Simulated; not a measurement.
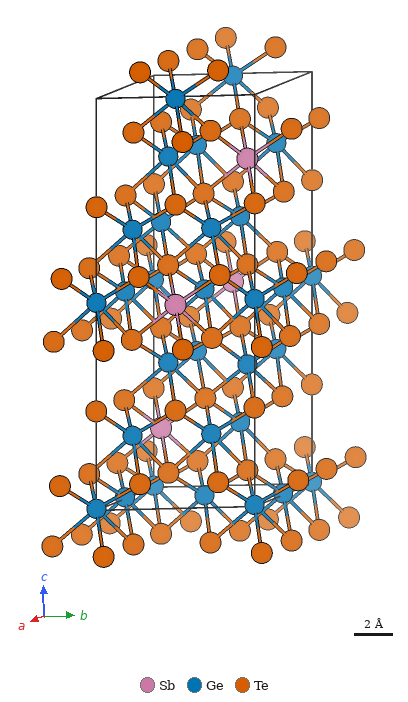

Figure 1. The structure (ball-and-stick view of the cell 3 times as large as that of the calculation, set on its symmetry axes, seen slightly off an axis; bonded neighbours outside the cell are drawn too). Near neighbours in the crystal (not all of them lie inside the picture): Sb has 6 Te at 3.05 to 3.19 Å; Ge has 6 Te at 2.84 to 3.29 Å; Te has 6 Ge at 2.84 to 3.29 Å; Te has 5 Ge at 2.86 to 3.28 Å and 1 Sb at 3.05 to 3.19 Å.

**Ge7SbTe8: single-point calculation (part 1 of 2)**

Ge7SbTe8 (R3m, 16 atoms in the cell), computed with DFT PBE+D3(BJ), scalar-relativistic, plane waves, PAW, no spin polarisation.

The structure was built on a prototype by a generator; it need not be a known phase.

Input
```yaml
crystal:
  lattice:
    - [-4.2272132625, 7.3217481451, 0.0]
    - [-8.454426525, 0.0, 0.0]
    - [-4.2272132625, 2.440582715, 7.3361790252]
  atoms:
    - { symbol: Sb, position: [0.494375391, -0.005624609, 0.516873827] }
    - { symbol: Ge, position: [0.0046080852, 0.0022210009, 0.4885628287] }
    - { symbol: Ge, position: [0.5046175995, 0.0046175995, 0.9886752973] }
    - { symbol: Ge, position: [0.0020895038, 0.0046175995, 0.9886752973] }
    - { symbol: Ge, position: [0.5022210009, 0.5046080852, 0.4885628287] }
    - { symbol: Ge, position: [0.0046080852, 0.5046080852, 0.4885628287] }
    - { symbol: Ge, position: [0.5046175995, 0.5020895038, 0.9886752973] }
    - { symbol: Ge, position: [-0.0053368383, 0.4946631617, 1.0160105149] }
    - { symbol: Te, position: [0.7377317036, 0.2377317036, 0.7868048891] }
    - { symbol: Te, position: [0.2341868049, 0.2408733242, 0.790753066] }
    - { symbol: Te, position: [0.7442071862, 0.2442071862, 0.2804057862] }
    - { symbol: Te, position: [0.2311798413, 0.2442071862, 0.2804057862] }
    - { symbol: Te, position: [0.7408733242, 0.7341868049, 0.790753066] }
    - { symbol: Te, position: [0.2341868049, 0.7341868049, 0.790753066] }
    - { symbol: Te, position: [0.7442071862, 0.7311798413, 0.2804057862] }
    - { symbol: Te, position: [0.2376267118, 0.7376267118, 0.2871198647] }
basis:
  ecutwfc: 420
kpoints:
  mp_grid: { grid: [6, 6, 6] }
  band_path: { path: [[0.0, 0.0, 0.0], [0.05, 0.0, 0.0]], npoints: 1 }
hamiltonian:
  xc: pbe
  dispersion: d3bj
scf:
  occupations: { method: gaussian, width: 0.1 }
  n_extra_bands: 11
output:
  forces: true
  stress: true
  eigenvalues: true
  write_density: true
  write_potential: true
  elf: true
  volumetric_format: npy
```

Launch command:
```bash
dft run input.yaml --threads 4 --pin off --max-ram 10240MiB --backend cpu --events-out ev --progress --plain --runs-dir out
```

Log
```
scf.n_extra_bands = 11 over 121 filled bands (N_el = 241.0): the run solves 132 bands
Engine: dft, x86_64-unknown-linux-gnu
Pseudopotentials: kind: paw
Pseudopotential: Sb, paw, valence charge 15, recommended cutoff 420 eV (normal), Sb.paw
Pseudopotential: Ge, paw, valence charge 14, recommended cutoff 420 eV (normal), Ge.paw
Pseudopotential: Te, paw, valence charge 16, recommended cutoff 420 eV (normal), Te.paw
Functional definition: PBE
  parameter kappa = 0.804
  parameter beta = 0.06672455060314922
  exchange = pbe_x(kappa = kappa, mu = beta*pi^2/3)
  correlation = pbe_c(beta = beta)
Crystal: 16 atoms, lattice volume = 454.118 Å³
Basis set: ecut = 420 eV, 8887 PW (Γ), exchange–correlation on 120×120×120 points (8 copies of the dense FFT grid, shifted against one another)
Bands: 132, of which v1, the nominal top of the filled ones, is band 121 counted from 1 (120 counted from 0)
Symmetry: 6 space group operations
Space group: R3m (ITA 160), of the structure as read, at distance tolerance 7.7e-5 Å
k-points: 32 of 216 (time reversal used)
Non-local potential: Sb, projectors of the file, l = 0: 2, l = 1: 2, l = 2: 2, l = 3: 2
Non-local potential: Ge, projectors of the file, l = 0: 2, l = 1: 2, l = 2: 3, l = 3: 1
Non-local potential: Te, projectors of the file, l = 0: 2, l = 1: 2, l = 2: 2, l = 3: 2
PAW form: soft (Blöchl's): semilocal exchange-correlation on the pseudo side does not see the compensation charge
PAW one-centre angular grid: Sb, 590 points (default); XC on 64 Gauss nodes
PAW one-centre angular grid: Ge, 590 points (default); XC on 64 Gauss nodes
PAW one-centre angular grid: Te, 590 points (default); XC on 64 Gauss nodes
Initial density: superposition of atomic densities (neutral atoms: chi_scale 0, normalization atom), corrected by the library's trained network
Initial wavefunctions: pseudopotential atomic-orbital guess
Functional: x = pbe(κ = 0.804, μ = 0.2195149727645171), c = pbe(β = 0.06672455060314922)
SCF iter   1: F=—  HF=-92396.279642 eV  |F-HF|=—  |Δ(HF+E_count)|=         —  Δρ=1.63e-3  dr2=3.24e-2  ethr=1.77e-3  ⟨swp⟩=5.9  Hψ=16015  notcnv=0
preconditioner: auto → Kerker (q_TF=auto, 2.455 Å⁻¹)  [metal: Δε(μ)=0.018 eV  Ē_g=7.087 eV  σ=0.100 eV  W_gap=0.10  n_scr=118 (ndim 8)  ℏωp=15.7 eV  f_vac=0.009  D(μ)=5.81/eV (n_scr^D=26)]
SCF iter   2: F=—  HF=-92396.266390 eV  |F-HF|=—  |Δ(HF+E_count)|=   1.33e-2  Δρ=9.65e-4  dr2=1.41e-2  ethr=1.34e-5  ⟨swp⟩=2.0  Hψ=7778  notcnv=0  defer=3
SCF iter   3: F=—  HF=-92396.263987 eV  |F-HF|=—  |Δ(HF+E_count)|=   2.40e-3  Δρ=2.61e-4  dr2=1.07e-3  ethr=5.87e-6  ⟨swp⟩=2.0  Hψ=5242  notcnv=0  defer=3
SCF iter   4: F=—  HF=-92396.263811 eV  |F-HF|=—  |Δ(HF+E_count)|=   1.77e-4  Δρ=1.56e-4  dr2=2.68e-4  ethr=4.44e-7  ⟨swp⟩=2.1  Hψ=6728  notcnv=0  defer=3
SCF iter   5: F=—  HF=-92396.263796 eV  |F-HF|=—  |Δ(HF+E_count)|=   1.52e-5  Δρ=7.11e-5  dr2=3.21e-5  ethr=1.11e-7  ⟨swp⟩=2.0  Hψ=6717  notcnv=0  defer=3
SCF iter   6: F=—  HF=-92396.263809 eV  |F-HF|=—  |Δ(HF+E_count)|=   1.33e-5  Δρ=2.79e-5  dr2=6.95e-6  ethr=1.33e-8  ⟨swp⟩=2.0  Hψ=7460  notcnv=0  defer=3
SCF iter   7: F=—  HF=-92396.263809 eV  |F-HF|=—  |Δ(HF+E_count)|=   8.78e-8  Δρ=1.31e-5  dr2=1.17e-6  ethr=2.88e-9  ⟨swp⟩=2.0  Hψ=6558  notcnv=0  defer=3
SCF iter   8: F=—  HF=-92396.263809 eV  |F-HF|=—  |Δ(HF+E_count)|=   2.71e-7  Δρ=5.36e-6  dr2=2.77e-7  ethr=4.85e-10  ⟨swp⟩=2.0  Hψ=6555  notcnv=0  defer=3
SCF iter   9: F=-92396.263809 eV  HF=-92396.263809 eV  |F-HF|=4.23e-9  |Δ(HF+E_count)|=   6.66e-8  Δρ=2.06e-6  dr2=4.85e-8  ethr=4.15e-11  ⟨swp⟩=13.7  Hψ=33007  notcnv=0
WARN: dispersion: an atom stands within reach of a switch of its C6 between two reference coordination numbers of its element: through that C6 alone, e_disp changes by 0.025 eV or more while the distances to its neighbours run over a stretch of 0.05 Å that contains this geometry (sites counted from 0 in the run's list of atoms or, in a supercell that it derives, in that cell's: here a list of 16) — site 1 (Ge): coordination number 3.342 (about 3.04 to 3.64 with every neighbour 0.05 Å farther or nearer), switch near 3.408 between the references 2.919 (weight 0.63) and 3.897 (weight 0.37), e_disp changing by some 0.04 eV; site 2 (Ge): coordination number 3.359 (about 3.05 to 3.66 with every neighbour 0.05 Å farther or nearer), switch near 3.408 between the references 2.919 (weight 0.59) and 3.897 (weight 0.41), e_disp changing by some 0.04 eV; site 3 (Ge): coordination number 3.359 (about 3.05 to 3.66 with every neighbour 0.05 Å farther or nearer), switch near 3.408 between the references 2.919 (weight 0.59) and 3.897 (weight 0.41), e_disp changing by some 0.04 eV; site 4 (Ge): coordination number 3.342 (about 3.04 to 3.64 with every neighbour 0.05 Å farther or nearer), switch near 3.408 between the references 2.919 (weight 0.63) and 3.897 (weight 0.37), e_disp changing by some 0.04 eV; and 3 more; some 0.27 eV in sum. This is how the published method behaves, and the energy and the forces stay consistent. Where you compare this geometry's total energy with another's, compare their components.e_disp too, and, where the geometries are yours to choose, keep both on one side of the switch, which a site's coordination number tells: a relaxation that ends in reach of it can search the other side under relax.adjacent_minimum: search, except where no move that the cell, the constraints and the symmetry allow carries the atom there
SCF 1 converged in 9 iterations: F = -92396.263809 eV  dr2 = 4.85e-8
  greatest PAW one-centre occupation: 0.998 electrons in one spin orbital (limit 2), on the Ge atom at site 4 (counted from 0), in its partial waves of l = 2
NSCF: frozen V_eff on 2 k-points
SCF converged after 9 iterations
Free energy (F): -92396.263809 eV
Harris-Foulkes:  -92396.263809 eV  (|F-HF|=4.23e-9)
Internal energy: -92396.234176 eV  (E = F + TS)
E sigma→0 (E₀):  -92396.248992 eV
Entropy (-TS):   -0.029633 eV (-1.852 meV/atom)
Fermi energy:    9.453689 eV
--- Per-component energies (eV) ---
  E_band       = -3266.356814
  E_kinetic    = 2411.200635
  E_local      = -27947.100522  (includes V_loc(G=0)·N_el)
  E_nonlocal   = 776.123864
  E_hartree    = 14262.573274
  E_xc         = -1657.300397
  E_vxc        = -1374.038824  (∫ρ·V_xc dr)
  E_paw        = -55976.779094  (= ΣΔE_a)
  E_vpaw       = -5657.689682  (= ΣTr[D̂ρ^β])
  E_aug_tail   = 0.000581  (compensation charges beyond the density's cutoff)
  E_ewald      = -24258.590025
  E_disp       = -6.362492  (pairwise vdW)
  E_smearing   = -0.029633  (= −TS)
  E_closure    = 0.000000  (closes the sum)
  Σ components = -92396.263809   (vs F -92396.263809, Δ=0.00e0)
--- Forces (eV/Å), atoms counted from 1 ---
  atom   1  Sb    -0.00000000     0.00000000    -0.00229981
  atom   2  Ge    -0.00102741    -0.00059318    -0.00119980
  atom   3  Ge     0.00010548    -0.00006090     0.00011607
  atom   4  Ge    -0.00000000     0.00012180     0.00011607
  atom   5  Ge    -0.00000000     0.00118635    -0.00119980
  atom   6  Ge     0.00102741    -0.00059318    -0.00119980
  atom   7  Ge    -0.00010548    -0.00006090     0.00011607
  atom   8  Ge    -0.00000000    -0.00000000     0.00213001
  atom   9  Te     0.00000000    -0.00000000     0.00061435
  atom  10  Te     0.00009723     0.00005613     0.00063831
  atom  11  Te    -0.00077406     0.00044691     0.00034317
  atom  12  Te     0.00000000    -0.00089381     0.00034317
  atom  13  Te     0.00000000    -0.00011227     0.00063831
  atom  14  Te    -0.00009723     0.00005613     0.00063831
  atom  15  Te     0.00077406     0.00044691     0.00034317
  atom  16  Te     0.00000000     0.00000000    -0.00019373
  max |Σ_I F_I| component: 5.59e-5 eV/Å
--- Stress (GPa, compression-positive) ---
        0.003474       0.000000       0.000000
       -0.000000       0.003474       0.000000
        0.000000       0.000000      -0.001825
  P = ⅓ Tr σ = 0.0017 GPa (0.017 kbar)
--- Band table (eV; the first three rows and the last of 32) ---
```

The run behind this (16 atoms in its input) took 81 s of wall time on 4 threads of Intel Xeon Platinum 8375C (Ice Lake), with a peak memory of 2.5 GiB. The host was shared, so the time is rough. The program was a development build.
